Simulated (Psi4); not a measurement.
# Run report: PO2, excited-state calculation

System: PO2 (phosphorus dioxide), multiplicity 2.
Method: TDHF/cc-pVDZ, UHF (Psi4 1.11).

The run did not end well. The atoms were displaced at random from an optimised geometry.

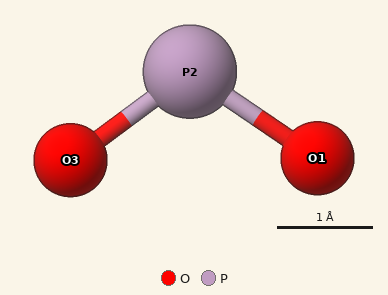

The input geometry (ball-and-stick view, seen on its broad side; atoms are numbered from 1 in the order of the input). Bond lengths as drawn: O–P 1.57 to 1.63 Å.

## Input (job.py)
```python
import psi4

psi4.set_memory('1600 MB')
psi4.set_num_threads(1)
psi4.core.set_output_file('run.log', False)

geom = psi4.geometry("""
0 2
O      1.09693310     2.32320662     0.60889432
P     -1.12152978     0.37488387    -0.25514326
O     -0.00672931    -2.37325602    -0.31658015
units bohr
no_reorient
no_com
""")

psi4.set_options({
    'basis': 'cc-pVDZ',
    'reference': 'uhf',
    'save_jk': True,
})

from psi4.driver.procrouting.response.scf_response import tdscf_excitations
result, w = psi4.energy('hf', molecule=geom, return_wfn=True)
states = tdscf_excitations(w, states=4, tda=False)
for k, s in enumerate(states, 1):
    print(f"root {k}: {s['EXCITATION ENERGY'] * 27.211386:.4f} eV  f = {s['OSCILLATOR STRENGTH (LEN)']:.4f}  {s['SYMMETRY']}")
print(f'hf energy: {result:.10f} Eh')
```

Machine: 1 thread of AMD EPYC (Zen 3), 24 GiB of memory available, shared host.

Launch command:
```bash
python job.py
```

## The program's output
```
=> Loading Basis Set <=

    Name: CC-PVDZ
    Role: ORBITAL
    Keyword: BASIS

         ---------------------------------------------------------
                                   SCF
                              UHF Reference
                        1 Threads,   1525 MiB Core
         ---------------------------------------------------------

  ==> Geometry <==

    Molecular point group: c1
    Full point group: C1

    Geometry (in Bohr), charge = 0, multiplicity = 2:

       Center              X                  Y                   Z               Mass
    ------------   -----------------  -----------------  -----------------  -----------------
         O            1.096933100000     2.323206620000     0.608894320000    15.994914619570
         P           -1.121529780000     0.374883870000    -0.255143260000    30.973761998420
         O           -0.006729310000    -2.373256020000    -0.316580150000    15.994914619570

  Running in c1 symmetry.

  Rotational constants: A =      1.09606  B =      0.31094  C =      0.24223 [cm^-1]
  Rotational constants: A =  32859.04901  B =   9321.84738  C =   7261.75010 [MHz]
  Nuclear repulsion =   92.489946827754693

  Charge       = 0
  Multiplicity = 2
  Electrons    = 31
  Nalpha       = 16
  Nbeta        = 15

  ==> Algorithm <==

  SCF Algorithm Type is DF.
  DIIS enabled.
  MOM disabled.
  Fractional occupation disabled.
  Guess Type is SAD.
  Energy threshold   = 1.00e-06
  Density threshold  = 1.00e-06
  Integral threshold = 1.00e-12

  ==> Primary Basis <==

  Basis Set: CC-PVDZ
    Blend: CC-PVDZ
    Number of shells: 20
    Number of basis functions: 46
    Number of Cartesian functions: 49
    Spherical Harmonics?: true
    Max angular momentum: 2

   => Loading Basis Set <=

    Name: (CC-PVDZ AUX)
    Role: JKFIT
    Keyword: DF_BASIS_SCF

  ==> Integral Setup <==

  DFHelper Memory: AOs need 0.005 GiB; user supplied 1.118 GiB.
  SCF_SUBTYPE=INCORE selected. In-core MEM_DF algorithm will be used.
  Using in-core AOs.

  ==> MemDFJK: Density-Fitted J/K Matrices <==

    J tasked:                   Yes
    K tasked:                   Yes
    wK tasked:                   No
    Memory [MiB]:              1144
    Algorithm:                 Core
    Schwarz Cutoff:           1E-12
    Mask sparsity (%):       0.0000
    Fitting Condition:        1E-10

   => Auxiliary Basis Set <=

  Basis Set: (CC-PVDZ AUX)
    Blend: CC-PVDZ-JKFIT
    Number of shells: 84
    Number of basis functions: 252
    Number of Cartesian functions: 292
    Spherical Harmonics?: true
    Max angular momentum: 3

  Minimum eigenvalue in the overlap matrix is 3.0022459953E-02.
  Reciprocal condition number of the overlap matrix is 1.0008168219E-02.
    Using symmetric orthogonalization.

  ==> Pre-Iterations <==

  SCF Guess: Superposition of Atomic Densities via on-the-fly atomic UHF (no occupation information).

   -------------------------
    Irrep   Nso     Nmo
   -------------------------
     A         46      46
   -------------------------
    Total      46      46
   -------------------------

  ==> Iterations <==

                           Total Energy        Delta E     RMS |[F,P]|

   @DF-UHF iter SAD:  -489.22279406104542   -4.89223e+02   0.00000e+00
   @DF-UHF iter   1:  -490.12682009952846   -9.04026e-01   1.46659e-02 ADIIS/DIIS
   @DF-UHF iter   2:  -490.14153230179352   -1.47122e-02   1.60332e-02 ADIIS/DIIS
   @DF-UHF iter   3:  -490.36627226826954   -2.24740e-01   1.43511e-03 ADIIS/DIIS
   @DF-UHF iter   4:  -490.37366324996111   -7.39098e-03   1.10857e-03 ADIIS/DIIS
   @DF-UHF iter   5:  -490.37689071888497   -3.22747e-03   7.28356e-04 ADIIS/DIIS
   @DF-UHF iter   6:  -490.38086031656911   -3.96960e-03   5.11606e-04 ADIIS/DIIS
   @DF-UHF iter   7:  -490.38390487341894   -3.04456e-03   4.11960e-04 ADIIS/DIIS
   @DF-UHF iter   8:  -490.38571102594034   -1.80615e-03   4.25165e-04 ADIIS/DIIS
   @DF-UHF iter   9:  -490.38483870529450    8.72321e-04   4.01955e-04 ADIIS/DIIS
   @DF-UHF iter  10:  -490.38246948217136    2.36922e-03   2.76041e-04 ADIIS/DIIS
   @DF-UHF iter  11:  -490.38233912016904    1.30362e-04   1.69306e-04 ADIIS/DIIS
   @DF-UHF iter  12:  -490.38252501882698   -1.85899e-04   7.92120e-05 DIIS
   @DF-UHF iter  13:  -490.38256090476210   -3.58859e-05   3.52529e-05 DIIS
   @DF-UHF iter  14:  -490.38256775377147   -6.84901e-06   2.14557e-05 DIIS
   @DF-UHF iter  15:  -490.38257106190741   -3.30814e-06   1.42816e-05 DIIS
   @DF-UHF iter  16:  -490.38257254584107   -1.48393e-06   1.14396e-05 DIIS
   @DF-UHF iter  17:  -490.38257346400695   -9.18166e-07   6.62637e-06 DIIS
   @DF-UHF iter  18:  -490.38257385719123   -3.93184e-07   4.06769e-06 DIIS
   @DF-UHF iter  19:  -490.38257402716954   -1.69978e-07   1.81773e-06 DIIS
   @DF-UHF iter  20:  -490.38257405486718   -2.76976e-08   8.49879e-07 DIIS
  Energy and wave function converged.

  ==> Post-Iterations <==

   @Spin Contamination Metric:   1.322506997E-01
   @S^2 Expected:                7.500000000E-01
   @S^2 Observed:                8.822506997E-01
   @S   Expected:                5.000000000E-01
   @S   Observed:                5.000000000E-01

    Orbital Energies [Eh]
    ---------------------

    Alpha Occupied:

       1A    -80.117044     2A    -20.642904     3A    -20.621042
       4A     -7.645027     5A     -5.540799     6A     -5.537010
       7A     -5.533119     8A     -1.404053     9A     -1.340049
      10A     -0.798103    11A     -0.665517    12A     -0.633621
      13A     -0.590378    14A     -0.527219    15A     -0.516131
      16A     -0.507327

    Alpha Virtual:

      17A      0.011733    18A      0.175432    19A      0.217301
      20A      0.465453    21A      0.541510    22A      0.580393
      23A      0.601214    24A      0.658463    25A      0.698317
      26A      0.700540    27A      0.847451    28A      0.958455
      29A      1.201062    30A      1.237788    31A      1.246632
      32A      1.277799    33A      1.294002    34A      1.410556
      35A      1.876501    36A      2.077191    37A      2.880640
      38A      2.887508    39A      2.896801    40A      2.914756
      41A      2.927404    42A      3.033876    43A      3.039924
      44A      3.172344    45A      3.376531    46A      3.503188

    Beta Occupied:

       1A    -80.117709     2A    -20.617059     3A    -20.597758
       4A     -7.645803     5A     -5.542096     6A     -5.539542
       7A     -5.532908     8A     -1.330083     9A     -1.255984
      10A     -0.742996    11A     -0.566051    12A     -0.564224
      13A     -0.553882    14A     -0.473078    15A     -0.399260

    Beta Virtual:

      16A     -0.038843    17A      0.025956    18A      0.219513
      19A      0.233537    20A      0.478299    21A      0.533155
      22A      0.583831    23A      0.594605    24A      0.671412
      25A      0.684822    26A      0.730330    27A      0.864981
      28A      0.966753    29A      1.229786    30A      1.258226
      31A      1.314157    32A      1.330608    33A      1.372296
      34A      1.426511    35A      1.903419    36A      2.100600
      37A      2.933180    38A      2.935066    39A      2.958660
      40A      2.963669    41A      2.977594    42A      3.056267
      43A      3.082142    44A      3.232545    45A      3.415784
      46A      3.543669

    Final Occupation by Irrep:
              A
    DOCC [    15 ]
    SOCC [     1 ]
    NA   [    16 ]
    NB   [    15 ]

  @DF-UHF Final Energy:  -490.38257405486718

   => Energetics <=

    Nuclear Repulsion Energy =             92.4899468277546930
    One-Electron Energy =                -861.6472553396995409
    Two-Electron Energy =                 278.7747344570776704
    Total Energy =                       -490.3825740548671774

  UHF NO Occupations:
  HONO-2 :   14  A 1.9935028
  HONO-1 :   15  A 1.9438074
  HONO-0 :   16  A 1.0000000
  LUNO+0 :   17  A 0.0561926
  LUNO+1 :   18  A 0.0064972
  LUNO+2 :   19  A 0.0034963
  LUNO+3 :   20  A 0.0004837

Computation Completed

Properties will be evaluated at   0.000000,   0.000000,   0.000000 [a0]

Properties computed using the SCF density matrix

 Multipole Moments:

 ------------------------------------------------------------------------------------
     Multipole            Electronic (a.u.)      Nuclear  (a.u.)        Total (a.u.)
 ------------------------------------------------------------------------------------

 L = 1.  Multiply by 2.5417464519 to convert [e a0] to [Debye]
 Dipole X            :          7.0224283           -8.1013164           -1.0788881
 Dipole Y            :         -5.0723308            5.2228629            0.1505320
 Dipole Z            :          1.2144477           -1.4886355           -0.2741879
 Magnitude           :                                                    1.1233158

 ------------------------------------------------------------------------------------

	total time  =          2 seconds =       0.03 minutes

******************************************************************************************
**********                               WARNING                                **********
**********       The names of excited state variables changed between 1.5       **********
**********     and 1.6. For a quick solution, remove the symmetry specifier     **********
**********   from the variable name. For full details, see 'Notes on Psivars'   **********
**********                        in the documentation.                         **********
******************************************************************************************

         ---------------------------------------------------------
                         TDSCF excitation energies
         ---------------------------------------------------------

  ==> Options <==

     Residual threshold  : 1.0000e-04
     Initial guess       : denominators
     Reference           : UHF
     Solver type         : RPA (Hamiltonian)

  ==> Requested Excitations <==

      4 singlet states with A symmetry

  ==> Seeking the lowest 4 singlet states with A symmetry

                        Generalized Hamiltonian Solver

  ==> Options <==

    Max number of iterations        = 60
    Eigenvector tolerance           = 1.0000e-04
    Max number of expansion vectors = 800

  => Iterations <=
                              Max[D[value]]     Max[|R|]   # vectors
  HamiltonianSolver iter   1:   1.57335e-01  5.87418e-01     16
```

## Standard output
```
Traceback (most recent call last):
  [frames left out]
RuntimeError: The H2 matrix is not Positive Definite. This means the reference state is not stable.
```

## What the run reported

```tsv
quantity	value
outcome	ended with an error
basis functions	46
wall time	2.8 s
peak memory	0.24 GiB
```

The run ended with an error: “RuntimeError: The H2 matrix is not Positive Definite. This means the reference state is not stable.”
